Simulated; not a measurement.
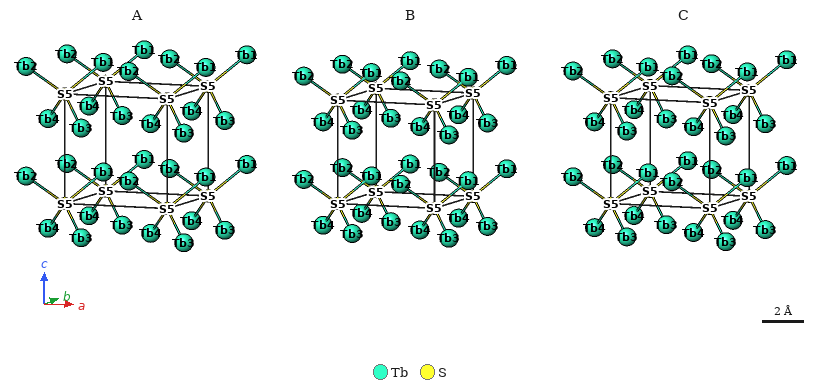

3 geometries from one relaxation of crystalline Tb₄S (a generated structure, set up in P-43m) (coarse preliminary run), in shuffled order. The picture is a ball-and-stick view of the cell of the calculation, seen slightly off an axis.

Method: DFT PBE, scalar-relativistic, plane waves, PAW; 4f electrons in the core of a trivalent norm-conserving potential. Settings: plane-wave cutoff 690 eV; k-point mesh 4 × 4 × 4; occupations gaussian; smearing width 0.1 eV; no spin polarisation; cell and atoms relaxed; force threshold 0.04 eV/Å; at most 70 steps.

**Put them in the order of the run, from the start to the converged end.**

B, C, A. They are steps 0, 1, 5, at +535 meV per atom, +57.4 meV per atom relative to the last. The largest moves relative to the cell, 0.18 Å, are those of Tb1, Tb2, Tb3 and Tb4. Tb1 goes along [1 1 1]. S stays in place. The drawn cell changes as follows: a = b = c 5.190 → 5.505 Å (+6.1 %); the volume changes by +19.3 %. Near-neighbour distances that change, for instance: Tb1–S5 2.247 → 2.563 Å, Tb1–Tb2 3.670 → 3.599 Å. The space group stays P-43m (No. 215). After 4 accepted moves (5 points after the start) the energy has fallen by 535 meV per atom. The largest force component goes from 2.9 to 0.012 eV/Å. The pressure goes from 18.24 to 0.31 GPa. At 1 point the geometry stayed and the basis and grid were re-selected for the new cell (energy shift of 2.0 meV per atom at most each time).

Time and hardware: the PBE cell relaxation behind this (5 atoms in its input) took 40 s on one thread of Arm Neoverse V2, with a peak memory of 0.41 GiB. The command was `dft run input.yaml --threads 1 --pin off --max-ram 2560MiB --backend cpu --events-out ev --progress --plain --runs-dir out`. The host was shared, so the time is rough. The program was a development build.
